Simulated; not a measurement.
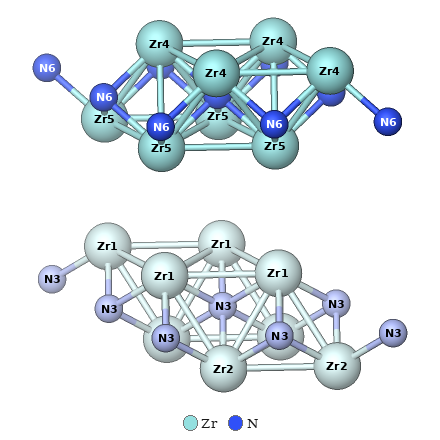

Two computed energy maps of cells of Zr₂N. The picture above is the structure of the first map (first grid point; the lower layer is drawn fainter).

Map 1

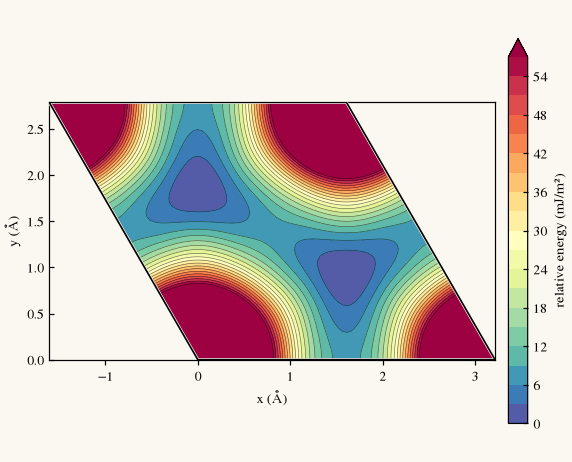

A bilayer of two Zr₂N sheets of the M2X type, the upper one turned by 180 degrees about the normal (6 atoms in the cell). The upper layer of a bilayer is slid over the lower one; relaxed at each slide: nothing; the origin of the map has Zr5 above Zr1; the distance between the facing planes is held at 3.80 Å. Places are given modulo a cell vector. The map is drawn in real space over the plane of the slide. The grid has 6 × 6 points; 7 points were computed and 29 follow by symmetry. Energies are in mJ/m², from the lowest grid point. At a held distance the lowest stacking need not be the one that binds best once the distance relaxes. These are results of an electronic-structure code, DFT PBE+D3(BJ), scalar-relativistic, plane waves, PAW, not measurements. Settings: cutoff 420 eV, k-mesh 12×12×1, gaussian smearing 0.1 eV, no spin polarisation.

In the figure: filled contours, the outline of one cell of the plane, one colour for all values above the top of the scale. Between grid points the surface is interpolated.

Map 2

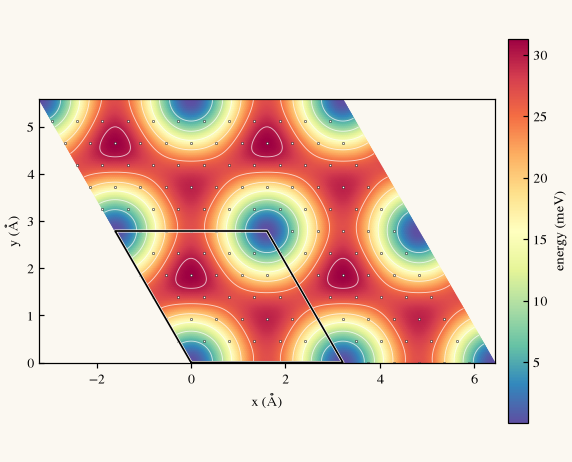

CO on a two-dimensional sheet of Zr₂N of the M2X type (12 atoms of substrate and one adsorbate in a 2 × 2 cell). CO (O end down) is moved over the surface cell at a fixed height above a rigid substrate; the origin of the map has the adsorbate above Zr1; the height is held at 3.60 Å. Places are given modulo a cell vector. The map is drawn in real space over the plane of the surface. Grid: 6 × 6 points; 10 points were computed and 26 follow by symmetry. Places are given in fractions of the 1 × 1 surface cell. Energies are in meV, from the lowest grid point. At a fixed height the lowest place need not be the adsorption site. Level of theory: DFT PBE+D3(BJ), scalar-relativistic, plane waves, PAW. Settings: cutoff 420 eV, k-mesh 6×6×1, gaussian smearing 0.1 eV, no spin polarisation.

The picture shows a smooth colour map with a few white contour lines, dots at the grid points, the outline of one cell of the 2 × 2 shown. Between grid points the surface is interpolated.

Question: What does each map show?

Answer: Map 1: The lowest grid point is at (2/6, 4/6) of the cell vectors; the map holds 2 wells of about this depth. The highest grid point, (0/6, 0/6) of the cell vectors, lies 127 mJ/m² above the lowest. On the interpolated surface the easiest way out of the lowest well to a well of about the same depth near (4/6, 2/6) of the cell vectors passes a barrier of about 7.8 mJ/m². Facing atoms of the upper layer at the lowest point: Zr above Zr of a deeper plane, the N behind them above Zr; at the highest: Zr above Zr, the N behind them above N.
Map 2: The lowest grid point is at the top site over a surface Zr atom, (0/6, 0/6) of the cell vectors. It is the only kind of minimum in the scanned range. The highest grid point, a threefold hollow over a third-layer Zr atom, (2/6, 4/6) of the cell vectors, lies 31.3 meV above the lowest. On the interpolated surface the easiest way out of the lowest well to its copy in the next cell or period passes a barrier of about 27 meV.

PAW datasets: the set soft_1.

Cost: of two timed runs behind this (inputs of 6 to 14 atoms), the shorter took 3.4 min of wall time and the longer 29 min, on one thread of Arm Neoverse N1 or Arm Neoverse V2. Launch command: `dft run input.yaml --threads 1 --pin off --max-ram 3072MiB --backend cpu --events-out ev --progress --plain --runs-dir out`. The hosts were shared with other jobs. The program was a development build.
